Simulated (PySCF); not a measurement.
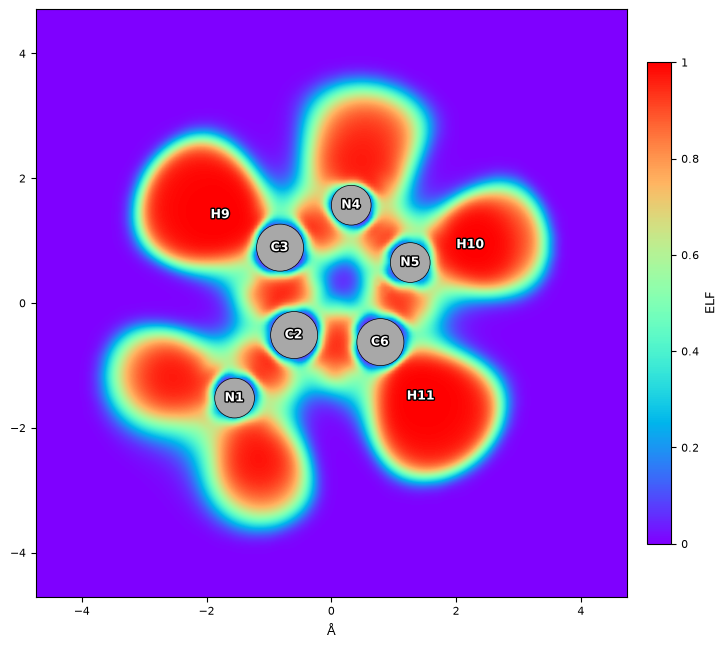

C3H5N3. ELF on the plane of atoms N4, C3 and H9. Grey discs cover the atomic cores.

Geometry: PBE0-D3(BJ)/def2-SVP.

All numbers below come from DFT single point, gas phase, functional wB97X (PySCF).

Input

```
{"job": {"kind": "sp", "xc": "wB97X", "basis": "def2-TZVP", "d3": "d3bj", "grid": 2}, "charge": 0, "multiplicity": 1}
N      1.857811    -0.100476     0.216795
C      0.479569     0.027221     0.077266
C     -0.275978     1.227917     0.042646
N     -1.579371     0.985535    -0.034250
N     -1.681833    -0.329668    -0.047226
C     -0.481139    -0.971115     0.016422
H      2.230594    -0.964391    -0.158923
H      2.371984     0.689062    -0.156272
H      0.091667     2.253370     0.074433
H     -2.595607    -0.757797    -0.101981
H     -0.399686    -2.055328     0.021023
```

Run with:

```sh
OMP_NUM_THREADS=1 python redox_run.py task.json out
```

Question: Describe what can be read from this map.

Answer:
- The plane passes through N, C and H nuclei.
- N–N (1.32 Å): the ELF peaks at about 0.90 between the atoms (a covalent bond).
- C–N (1.33 Å): the ELF peaks at about 0.90 between the atoms: a covalent bond.
- C–C (1.39 Å): the ELF peaks at about 0.95 between the atoms; localised, covalent bonding.
- N–H (1.01 Å): the ELF climbs to about 1 towards the hydrogen, as it does in any bond to H (a covalent bond by its length).
- C–N (1.39 Å): the ELF peaks at about 0.95 between the atoms (localised, covalent bonding).
- The ELF also peaks beside N4, away from the bonds: lone-pair regions.

Run time: the PySCF run behind this (11 atoms in its input) took 14 s (wall time) on one thread of Arm Neoverse V2, with a peak memory of 0.7 GiB. The host was shared with other jobs, which can slow a run.
